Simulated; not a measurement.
Cl2HOSn···H2 (doublet)

Input

```
crystal:
  periodic: [false, false, false]
  atoms:
    - { symbol: Sn, position_ang: [0.0, 0.0, 0.0] }
    - { symbol: H, position_ang: [0.0, 0.0, 1.99] }
    - { symbol: O, position_ang: [1.8483, 0.0, -0.6527] }
    - { symbol: H, position_ang: [2.1646, -0.9521, -0.7693] }
    - { symbol: Cl, position_ang: [-1.1351, 1.9666, -0.8025] }
    - { symbol: Cl, position_ang: [-1.1351, -1.9666, -0.8025] }
    - { symbol: H, position_ang: [0.0, 0.0, 2.95] }
magnetization:
  spin_polarized: true
  initial_magnetization: 1
basis:
  gaussian: { orbitals: def2-SVP }
hamiltonian:
  xc: r2scanh
  dispersion: d4
relax:
  f_tol: 0.15
  max_steps: 25
  restrain:
    - { distance: [1, 6], at: 0.66, k: 30.0 }
    - { distance: [0, 1], at: 2.94, k: 30.0 }
output:
  orbitals: {}
```

Launched as:

```sh
dft run input.yaml --threads 4 --pin off --max-ram 5120MiB --backend cpu --events-out ev --progress --plain --runs-dir out
```

The fields are those of the run's last geometry, not of the input's.

Core potentials replace the inner electrons of Sn; not at a stationary point (largest force 1.7 eV/Å).

The calculation used UKS r2SCANh-D4/def2-SVP.

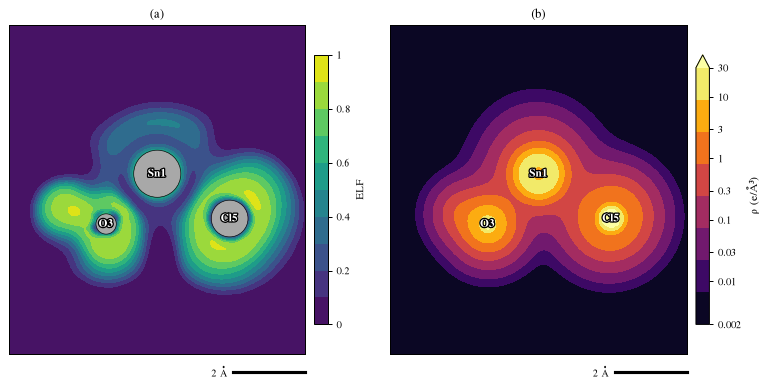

Figure 1. (a) ELF; (b) electron density on the plane of atoms O3, Sn1 and Cl5. Grey discs cover the atomic cores in the ELF map.

### Interpret the plot.

Atoms in the plane: Sn, O and Cl.
Sn–O (1.99 Å): ρ is about 0.71 e/Å³ halfway; the ELF peaks at about 0.85 in the valence shell of O, 0.6 Å from its nucleus, and drops to about 0.15 between the two atoms.
Sn–Cl (2.36 Å): ρ at the midpoint is about 0.52 e/Å³; the ELF peaks at about 0.80 in the valence shell of Cl, 0.8 Å from its nucleus, and drops to about 0.15 between the two atoms.
The ELF also peaks beside O3 and Cl5, away from the bonds: non-bonding electrons, paired or unpaired.

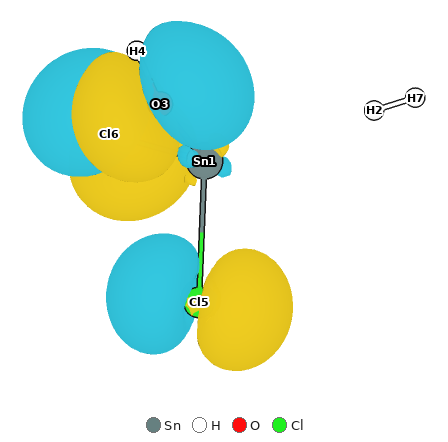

Figure 2. The HOMO (β) at ±0.08 Å⁻³ᐟ² (yellow and cyan are the two phases), seen at a tilt.

### Describe this orbital and give its energy.

By Hirshfeld shares it lies mainly on O3 (about 45 %), Cl6 (about 25 %) and Cl5 (about 20 %); largely a combination of lone pairs on O3, Cl6 and Cl5. Its energy is −8.43 eV.

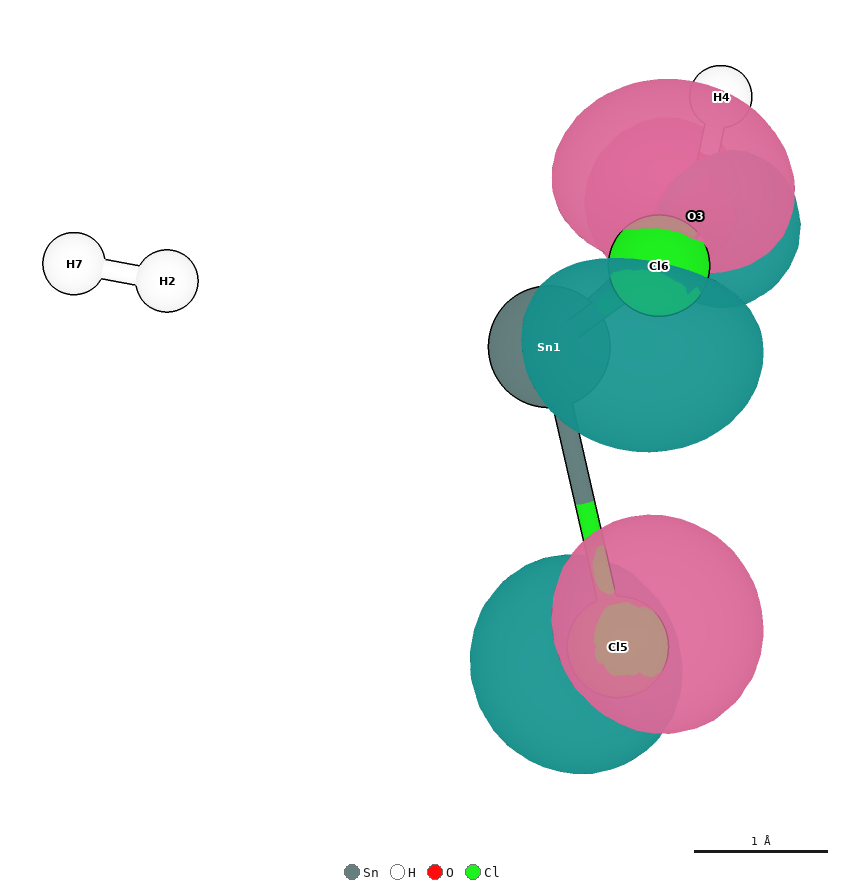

Figure 3. The HOMO−1 (α) at ±0.15 Å⁻³ᐟ² (teal and pink are the two phases), seen at an oblique angle.

### What is the character of this orbital?

It lies mainly on Cl6 (about 45 %), Cl5 (about 30 %) and O3 (about 15 %); largely a combination of lone pairs on Cl6, Cl5 and O3. Its energy is −8.55 eV.

Cost: the r2SCANh-D4/def2-SVP relaxation behind this (7 atoms in its input) took 15 s of wall time on 4 threads of AMD EPYC 9R45 (Zen 5), with a peak memory of 0.38 GiB. The host was shared, and the program was a development build.
